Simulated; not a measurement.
```
As O
1.0
     4.75587    0.00000    0.00000
    -2.37794    4.11871    0.00000
     0.00000    0.00000    6.79736
As O
6 2
Cartesian
  0.0000 0.0000 1.6993
  0.0000 0.0000 5.0980
  0.0000 2.7458 6.5760
  2.3780 1.3729 0.2213
  2.3780 1.3729 3.1774
  0.0000 2.7458 3.6200
  0.0000 2.7458 1.6993
  2.3780 1.3729 5.0980
```

Space group P6₃/mmc; a structure generated by program, which may or may not match a known phase.

All numbers below come from DFT PBE, scalar-relativistic, plane waves, PAW.

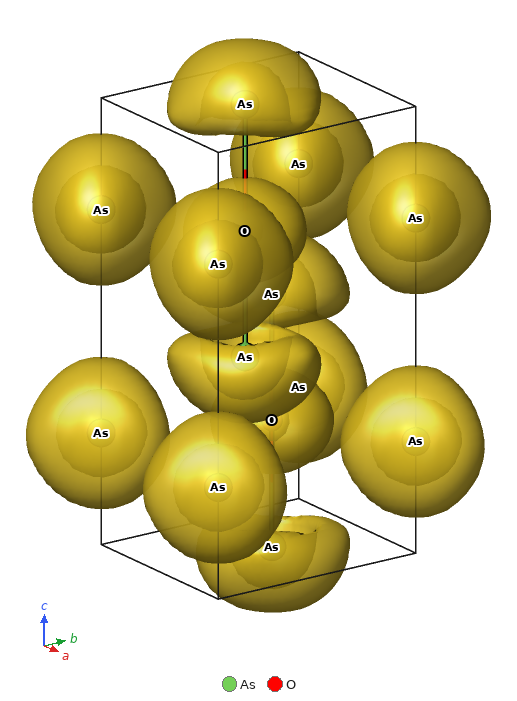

As₃O. Isosurface of the electron localisation function at 0.6 (yellow), seen slightly off an axis. Core shells and regions of very low density are left out. Sticks mark near contacts.

Core electrons are frozen (PAW), and the valence fields are smoothed inside the atomic spheres.

**Describe the localisation domains.**

The ELF exceeds this value in six regions wrapped around As (the valence shell of each) and two regions wrapped around O (the valence shell of each), counted in one cell of 8 atoms. Any copies at cell faces, edges or corners count once.

Values along some short contacts:
As–O (1.92 Å): the ELF peaks at about 0.75 in the valence shell of O, 0.6 Å from its nucleus, and is about 0.45 at the midpoint.

Cost: the PBE cell relaxation behind this (8 atoms in its input) needed 3.3 min of wall time on one thread of AMD EPYC 7B13 (Zen 3), with a peak memory of 0.77 GiB. Command: `dft run input.yaml --threads 1 --pin off --max-ram 2560MiB --backend cpu --events-out ev --progress --plain --runs-dir out`. The host was shared, and the program was a development build.
